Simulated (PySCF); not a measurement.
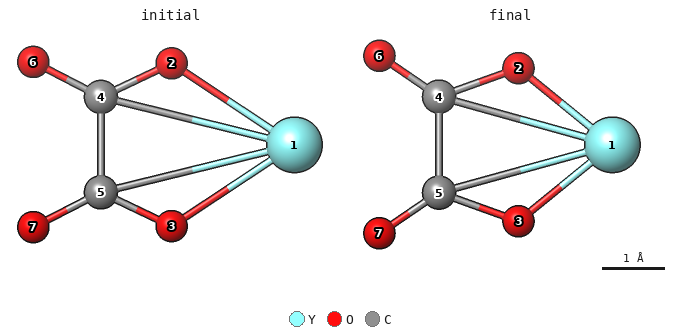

The structure of YC2O4 (charge +1) before (left) and after (right) a relaxation, at one scale.

A ball-and-stick model, seen face on.

The calculation used RKS PBE0, Y def2-SVP with ECP28, O def2-SVP, C def2-SVP; non-relativistic Hamiltonian with scalar-relativistic core potentials; density fitting in PySCF. Settings: symmetry kept (C2v).

**Describe what moved and what it gained.**

Over 7 geometry steps the energy falls by 2.986 eV. Largest force component: 6.8 eV/Å at the start, 0.003 eV/Å at the end. Y1 moves most after the best rigid fit: 0.36 Å. By element the largest moves are Y 0.36 Å, O 0.14 Å, C 0.03 Å. Some distances before and after: Y1–O2 2.400 → 1.974 Å, Y1–C4 3.243 → 2.927 Å, O2–C4 1.275 → 1.374 Å, C4–O6 1.239 → 1.176 Å. Bond angles that change, for instance: O2–Y1–O3 67.3° → 78.6°, O2–Y1–C5 47.6° → 54.9°, C5–C4–O6 117.4° → 124.5°. The run took 38 s on 2 threads of Arm Neoverse V2, with other jobs on the host, peak memory 0.77 GiB.
